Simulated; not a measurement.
# Honeycomb GeSe monolayer in a perpendicular field, part 4 of 4

Wanted: the out-of-plane response of the honeycomb GeSe monolayer. A positive field points along +c.

Plane-wave DFT, r2SCAN-D4, built-in PAW (the session's first sound run).

So far, equivalent conductor thickness p/(ε₀AE) (Å): step 8 (response, atoms held, r2SCAN-D4) 3.92; step 11 (LDA) 3.98; step 14 (PBE) 3.98; step 17 (r2SCAN) 3.92; step 21 (HSE06) 3.94.

### 22. The same run with other settings: basis.ecutwfc = "800 eV" and hamiltonian.xc = "rpbe" (continued)

Level of this step: plane-wave DFT, r2SCAN-D4, built-in PAW, but for the change named below.

Electronic bands along the path, in eV, zero at the Fermi level of the run, which the smearing sets inside the gap:

| point | band 12 | band 13 | band 14 | band 15 | band 16 | band 17 | band 18 | band 19 |
| --- | --- | --- | --- | --- | --- | --- | --- | --- |
| Γ | -7.54 | -1.48 | -1.32 | -1.32 | 1.50 | 3.52 | 3.52 | 3.93 |
| M | -8.55 | -4.18 | -2.81 | -2.20 | 1.34 | 2.69 | 4.06 | 5.66 |
| K | -8.48 | -5.03 | -3.35 | -2.11 | 1.39 | 3.54 | 4.24 | 7.43 |
| Γ | -7.54 | -1.48 | -1.32 | -1.32 | 1.50 | 3.52 | 3.52 | 3.93 |

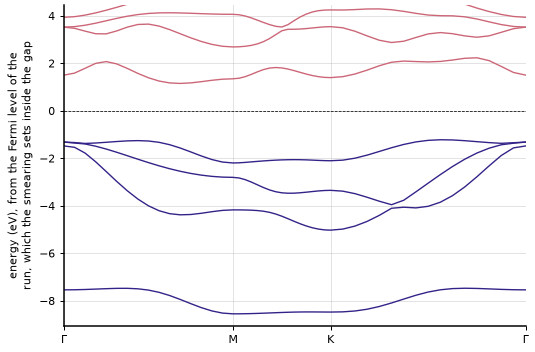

Electronic bands along the path; lines of filled and empty bands in two colours.

| quantity | this run | earlier run | difference |
| --- | --- | --- | --- |
| dipole along the normal (e·Å) | 0.04635 | 0.04524 | 0.0011 |
| gap along the path (eV) | 2.371 | 2.636 | -0.26 |
| smallest direct gap along the path (eV) | 2.580 | 2.854 | -0.27 |
| gap on the k-mesh (eV) | 2.376 | 2.641 | -0.26 |

What moves beyond 0.01 in its unit (for the dipole 0.5 % and 5e-5 e·Å): smallest direct gap along the path (-0.274 eV), gap on the k-mesh (-0.265 eV), gap along the path (-0.265 eV) and dipole along the normal (+0.00111 e·Å).

### 23. A changed input: hamiltonian.dispersion = "d3bj"

Another changed input: it repeats the earlier run at 0.1 V/Å with hamiltonian.dispersion from d4 to d3bj.

File input.yaml:

```yaml
crystal:
  lattice:
    - [3.6201391546, 0.0, 0.0]
    - [-1.8100695773, 3.1351324732, 0.0]
    - [0.0, 0.0, 19.4287189723]
  atoms:
    - { symbol: Se, position: [0.6666666667, 0.3333333333, 0.4632317763] }
    - { symbol: Ge, position: [0.3333333333, 0.6666666667, 0.5367682237] }
kpoints:
  mp_grid: { grid: [18, 18, 1] }
  band_path:
    path: [[0, 0, 0], [0.5, 0, 0], [0.33333333, 0.33333333, 0], [0, 0, 0]]
    npoints: 16
hamiltonian:
  xc: r2scan
  dispersion: d3bj
scf:
  occupations: { method: fermi_dirac, width: 0.05 }
  convergence: { dr2_threshold: 1.0e-10 }
efield:
  axis: 3
  dipole_correction: true
  ramp_position: 0.9434
  ramp_width: 0.1132
  amplitude: 0.1
output:
  write_potential: true
  write_density: true
  volumetric_format: npy
```

Launch:

```
$ dft run input.yaml --threads 4 --pin off --max-ram 6144MiB --backend cpu --events-out ev --progress --plain --runs-dir out
```

Numbers of over 12 decimals in the logs are rounded to 6 here.

What it wrote:

```text
Warning: the engine holds no damping parameters fitted to this dispersion correction and functional, so the run takes those fitted to r2scan beside the three-body term, which d3bj leaves out (hamiltonian.dispersion, under Limitations)
[...]
Crystal: 2 atoms, lattice volume = 220.508 Å³
Basis set: ecut = 500 eV, 5687 PW (Γ), exchange–correlation on 108×108×576 points (64 copies of the dense FFT grid, shifted against one another)
Bands: 19, of which v1, the nominal top of the filled ones, is band 15 counted from 1 (14 counted from 0)
Symmetry: 6 space group operations
[...]
k-points: 37 of 324 (time reversal used)
[...]
SCF iter   1: F=—  HF=-9781.464252 eV  |F-HF|=—  |Δ(HF+E_count)|=         —  Δρ=2.77e-3  dr2=3.98e-2  dr2_τ=4.58e-3  ethr=1.77e-3  p=0.061 e·Å  D=4.98e-2 V/Å  ΔV_dip=-0.97 eV  dr2_dipole=1.95e-3  V_vac-E_F(+/−)=5.16/4.48 eV  ⟨swp⟩=6.8  Hψ=3862  notcnv=0
[...]
SCF iter  10: F=-9781.468069 eV  HF=-9781.468069 eV  |F-HF|=1.82e-12  |Δ(HF+E_count)|=  5.09e-11  Δρ=4.86e-8  dr2=4.82e-12  dr2_τ=2.04e-13  ethr=1.00e-12  p=0.045 e·Å  D=3.71e-2 V/Å  ΔV_dip=-0.72 eV  dr2_dipole=9.42e-14  V_vac-E_F(+/−)=5.17/4.25 eV  ⟨swp⟩=4.8  Hψ=1999  notcnv=0
SCF 1 converged in 10 iterations: F = -9781.468069 eV  dr2 = 4.82e-12
[...]
SCF converged after 10 iterations
Free energy (F): -9781.468069 eV
[...]
Internal energy: -9781.468069 eV  (E = F + TS)
E sigma→0 (E₀):  -9781.468069 eV
Fermi energy:    -1.899756 eV
Dipole field:    D = 0.037122 V/Å  (p = 0.045237 e·Å, saw-weighted, corrected)
Work function:   not extracted (applied field tilts the vacuum); planar V_es + V_field profile in the machine report
[...]
--- Band table (eV; the first three rows and the last of 37) ---
  k-point 0: bands = [... 11 lower, -9.7825, -3.5118, -3.3914, -3.3914, -0.1185, 1.7534, 1.7534, 2.6357]
  k-point 1: bands = [... 11 lower, -9.7690, -3.7751, -3.4580, -3.4158, 0.1102, 1.6409, 1.8183, 2.6916]
  k-point 2: bands = [... 11 lower, -9.7358, -4.4545, -3.6381, -3.3738, 0.3895, 1.5583, 1.9810, 2.8438]
  k-point 36: bands = [... 11 lower, -10.7665, -7.2031, -5.4766, -4.1666, -0.4163, 1.8550, 2.5793, 6.0762]
```

It took 13 s on 4 threads of Arm Neoverse V1, shared host; peak memory 0.92 GiB.

This step gave:

```yaml
gap_on_the_k_mesh: 2.641 eV
dipole_along_the_normal: 0.04524 e·Å
gap_along_the_path: 2.636 eV
smallest_direct_gap_along_the_path: 2.854 eV
gap_the_smaller_of_path_and_mesh: 2.636 eV
```

Electronic bands along the path, in eV, zero at the Fermi level of the run, which the smearing sets inside the gap:

| point | band 12 | band 13 | band 14 | band 15 | band 16 | band 17 | band 18 | band 19 |
| --- | --- | --- | --- | --- | --- | --- | --- | --- |
| Γ | -7.88 | -1.61 | -1.49 | -1.49 | 1.78 | 3.65 | 3.65 | 4.54 |
| M | -8.94 | -4.41 | -3.04 | -2.36 | 1.49 | 2.85 | 4.22 | 6.10 |
| K | -8.87 | -5.30 | -3.58 | -2.27 | 1.48 | 3.75 | 4.48 | 7.98 |
| Γ | -7.88 | -1.61 | -1.49 | -1.49 | 1.78 | 3.65 | 3.65 | 4.54 |

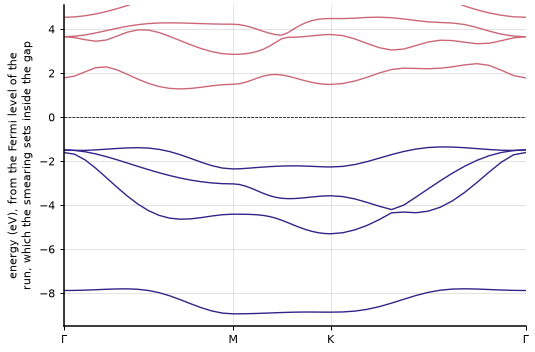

Electronic bands along the path; lines of filled and empty bands in two colours.

| quantity | this run | earlier run | difference |
| --- | --- | --- | --- |
| dipole along the normal (e·Å) | 0.04524 | 0.04524 | 0 |
| gap along the path (eV) | 2.636 | 2.636 | 0 |
| smallest direct gap along the path (eV) | 2.854 | 2.854 | 0 |
| gap on the k-mesh (eV) | 2.641 | 2.641 | 0 |

Nothing in the table moves by 0.01 in its unit (for the dipole 0.5 % and 5e-5 e·Å).

### 24. What came out

| Property | Result |
| --- | --- |
| gap without field | 2.64 eV |
| ionisation energy, upper face | 5.95 eV |
| electron affinity, upper face | 3.31 eV |
| step between the vacuum levels | -0.330 eV |
| equivalent conductor thickness, atoms held | 3.92 Å |
| equivalent conductor thickness, LDA | 3.98 Å |
| equivalent conductor thickness, PBE | 3.98 Å |
| equivalent conductor thickness, r2SCAN | 3.92 Å |
| equivalent conductor thickness, HSE06 | 3.94 Å |

In words: The induced dipole equals that of a perfect conductor 3.92 Å thick, while the outer atoms lie 1.43 Å apart; an out-of-plane ε follows only once a thickness t is chosen, by 1 − 1/ε = 3.92 Å / t. The two faces differ: the vacuum level above lies 0.33 eV lower than the one below. The gap stays within 0.01 eV of 2.64 eV over the fields run, up to 0.5 V/Å in size. Across the functionals the thickness runs from 3.92 to 3.98 Å; those runs use a coarser k-mesh, so they are to be compared with each other. Semilocal functionals give gaps that are too small, and excitons are not included. Spin-orbit coupling is left out.

[Logs are printed without paths, hosts, clocks, repeated set-up lines and the standing remarks that a program may print on its own settings, such as how far it seeks lower states.]

[Hosts, paths, dates, database ids (printed as entryN), source tags and the programs' standing remarks are cut or masked in the printed files.]

[Maps of the electrostatic potential energy from the program leave out the sawtooth potential of an applied field or a dipole correction, so their vacuum need not be flat; planar profiles and work functions include it.]
